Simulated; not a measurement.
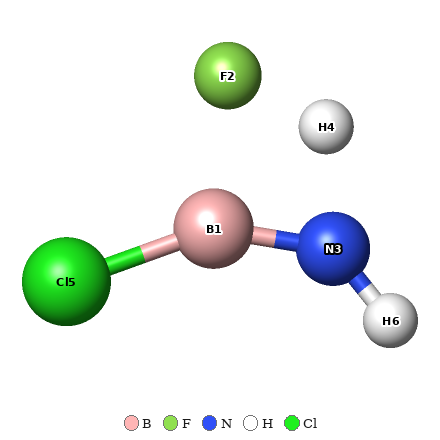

The system is the reacting system BClFH₂N (fragments BClFH₂N where the first distance is long, BClHN + FH where the second is long); the picture shows the reference structure. Coordinates scanned: (1) distance F2–H4 (bond that forms); (2) distance N3–H4 (bond that breaks). Relaxed at each point: all other coordinates. The scan uses a 10 × 10 grid. Points are written as (first, second). Energies: eV, counted from the lowest grid point. Energies and slopes of some neighbouring points disagree (a jump in structure or state, or too coarse a mesh). The reference is spin-restricted, so regions where a bond is pulled apart into radicals lie too high. Theory: RKS r2SCAN0-D4/def2-SVP.

Its coordinates:

| atom | x (Å) | y (Å) | z (Å) |
| --- | --- | --- | --- |
| B | -0.2048 | 0.3707 | -0.3198 |
| F | -1.1777 | 0.0077 | 1.0052 |
| N | 0.7388 | -0.4934 | 0.0227 |
| H | -0.1610 | -0.6476 | 1.0012 |
| Cl | -0.8209 | 1.5669 | -1.3845 |
| H | 1.6257 | -0.8042 | -0.3248 |

Range: distance F2–H4 (bond that forms) from 0.819 to 2.019 Å; distance N3–H4 (bond that breaks) from 0.918 to 2.718 Å.

What will the energy surface look like?

The lowest grid point is at (2.019 Å, 1.033 Å). It lies at the edge of the scanned range, so the true minimum may lie outside. Some other grid points that lie below all their computed neighbours, which need not make them true minima: (0.896 Å, 2.002 Å) (2.9 eV higher). The highest grid point, (0.819 Å, 0.918 Å), lies 9.1 eV above the lowest.

```
second ↓, first →  0.819  0.896  1.002  1.123  1.254  1.395  1.542  1.695  1.855  2.019
            2.718    3.4    3.1    3.2    3.9    4.8    5.8    6.7    6.7    6.8    6.8
            2.472    3.4    3.0    3.2    3.8    4.8    5.6    6.1    6.3    6.3    6.3
            2.233    3.4    3.0    3.1    3.7    4.6    5.2    5.6    5.7    5.7    5.7
            2.002    3.4    2.9    3.1    3.8    4.3    4.7    4.9    5.0    4.9    4.9
            1.781    3.4    3.0    3.0    3.5    3.8    4.1    4.2    4.1    4.0    3.9
            1.571    3.6    3.1    3.2    3.2    3.3    3.3    3.2    3.1    2.9    2.8
            1.374    4.1    3.4    3.2    2.9    2.7    2.5    2.3    2.0    1.8    1.6
            1.193    5.0    4.2    3.5    2.9    2.3    1.8    1.4    1.1    0.8    0.5
            1.033    6.8    5.6    4.4    3.3    2.4    1.7    1.1    0.6    0.3    0.0
            0.918    9.1    7.6    5.9    4.3    3.1    2.2    1.4    0.9    0.5    0.2
```

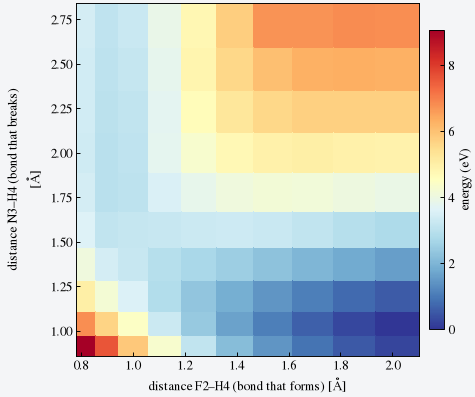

The picture shows one coloured cell a grid point.

Time for the 100 points that were run: 33 min on 1 thread of Arm Neoverse V1 (shared host).
